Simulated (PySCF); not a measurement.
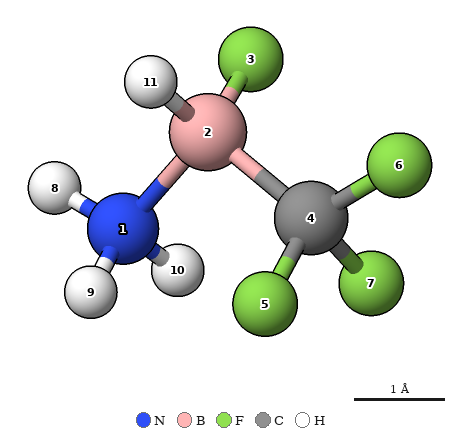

Starting structure of CH$_{4}$BF$_{4}$N. The picture is a ball-and-stick view, seen at a tilt.

The start comes from GFN2-xTB. Its atoms were then displaced at random by about 0.01 Å.

Theory: PBE0-D3(BJ)/def2-SVP geometry optimisation, gas phase (PySCF).

```xyz
11

N     1.1807    0.0805   -0.6199
B     0.2348   -0.3983    0.6449
F     0.2858   -1.7647    0.5761
C    -1.2171    0.1841    0.2240
F    -1.2030    1.5376    0.0706
F    -2.2647   -0.0521    1.0691
F    -1.6543   -0.2574   -0.9957
H     2.1275   -0.2277   -0.5105
H     1.1459    1.1259   -0.6835
H     0.7556   -0.3144   -1.4538
H     0.6469    0.0608    1.6630
```

> Predict the outcome.

After 11 geometry steps the energy has fallen by 12.1 kJ/mol. H11 moves most after the best rigid fit: 0.047 Å. By element the largest moves are H 0.047 Å, F 0.045 Å, N 0.034 Å, B 0.030 Å, C 0.023 Å. Near-neighbour distances that change, for instance: C4–F6 1.367 → 1.332 Å, B2–H11 1.190 → 1.222 Å, N1–H9 1.048 → 1.022 Å, N1–H8 1.002 → 1.020 Å. Among the angles between lasting bonds that change: N1–B2–H11 110.2° → 107.0°, B2–N1–H10 106.1° → 109.0°, H8–N1–H10 111.4° → 108.8°. The run took 55 s on 1 thread of Arm Neoverse V1, on a shared host.

Step by step:

```tsv
step	E − E(0), kJ/mol
0	0.00
1	-5.72
2	-10.15
3	-11.64
4	-11.88
5	-11.92
6	-11.94
7	-11.96
8	-11.99
9	-12.02
10	-12.04
11	-12.05
```

The structure at the end:

```xyz
11

N     1.1497    0.0894   -0.6094
B     0.2101   -0.4089    0.6310
F     0.2678   -1.7911    0.5892
C    -1.2385    0.1900    0.2194
F    -1.1740    1.5434    0.0883
F    -2.2255   -0.0737    1.0736
F    -1.6406   -0.2617   -1.0001
H     2.1119   -0.2281   -0.4891
H     1.1393    1.1087   -0.6826
H     0.7817   -0.2978   -1.4828
H     0.6562    0.1040    1.6467
```
